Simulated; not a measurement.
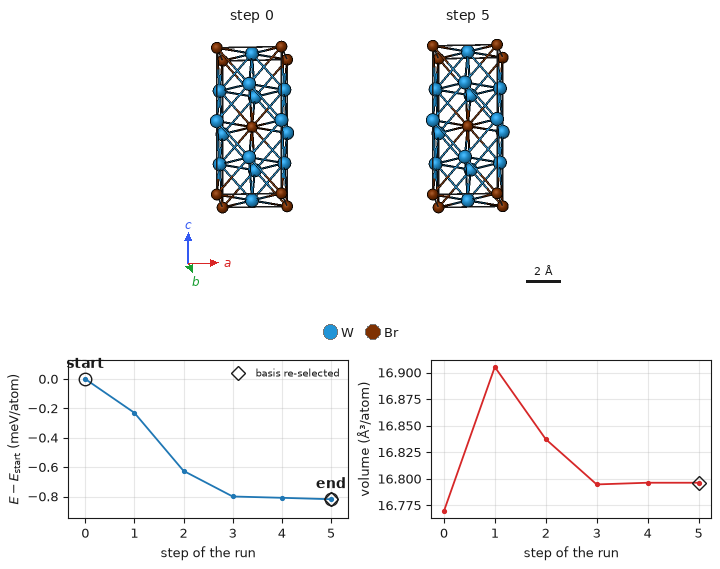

First and last geometry of a relaxation of a crystal of W3Br (built on the TiAl3 (D0_22)_139 type), with the history of the run. A ball-and-stick model of the conventional cell (2 times the calculation's cell), seen from a free direction. Lengths and directions refer to the drawn axes.

The calculation used DFT PBE, scalar-relativistic, plane waves, PAW; settings changed.

The input:
```yaml
crystal:
  lattice:
    - [-1.9360369437, 1.9360369437, 4.4739529654]
    - [1.9360369437, -1.9360369437, 4.4739529654]
    - [1.9360369437, 1.9360369437, -4.4739529654]
  atoms:
    - { symbol: W, position: [0.5, 0.5, 0.0] }
    - { symbol: W, position: [0.25, 0.75, 0.5] }
    - { symbol: W, position: [0.75, 0.25, 0.5] }
    - { symbol: Br, position: [0.0, 0.0, 0.0] }
basis:
  ecutwfc: 420
kpoints:
  mp_grid: { grid: [16, 16, 16] }
hamiltonian:
  xc: pbe
scf:
  occupations: { method: gaussian, width: 0.1 }
  mixing: { preconditioner: local_kerker }
output:
  forces: true
  eigenvalues: true
  stress: true
relax:
  adjacent_minimum: "off"
  f_tol: 0.01
  max_steps: 80
  cell: { stress_tol: 0.05 }
```

Run as
```bash
dft run input.yaml --threads 1 --pin off --max-ram 2560MiB --backend cpu --events-out ev --progress --plain --runs-dir out
```

Read the history and describe the run.

It converged. Over 4 accepted moves (5 points after the start) the energy falls by 0.8 meV per atom. All forces vanish by symmetry, so only the cell relaxes. The pressure goes from 0.30 to 0.00 GPa. The SCF was repeated once at an unchanged geometry on a basis and grid sized afresh for the cell, which shifted the energy by less than 0.05 meV per atom at most. The atoms keep their places relative to the cell (all moves are under 0.005 Å). The drawn cell changes as follows: a = b 3.872 → 3.850 Å (−0.6 %), c 8.948 → 9.067 Å (+1.3 %); the volume changes by +0.2 %. Near-neighbour distances that change, for instance: W1–Br4 2.738 → 2.722 Å, W2–W3 2.738 → 2.722 Å, W1–W2 2.958 → 2.974 Å, W2–Br4 2.958 → 2.974 Å. The space group stays I4/mmm (No. 139). The run took 100 s on 1 thread of Intel(R) Xeon(R) 6975P-C (Granite Rapids), with other jobs on the host, peak memory 0.79 GiB.

| step | E − E(0), meV/atom | pressure, GPa | volume, Å³/atom | note |
| --- | --- | --- | --- | --- |
| 0 | 0.00 | 0.30 | 16.769 |  |
| 1 | -0.23 | -1.25 | 16.905 |  |
| 2 | -0.63 | -0.48 | 16.837 |  |
| 3 | -0.80 | 0.02 | 16.795 |  |
| 4 | -0.81 | 0.00 | 16.796 |  |
| 5 | -0.82 | 0.00 | 16.796 | same geometry, new basis |
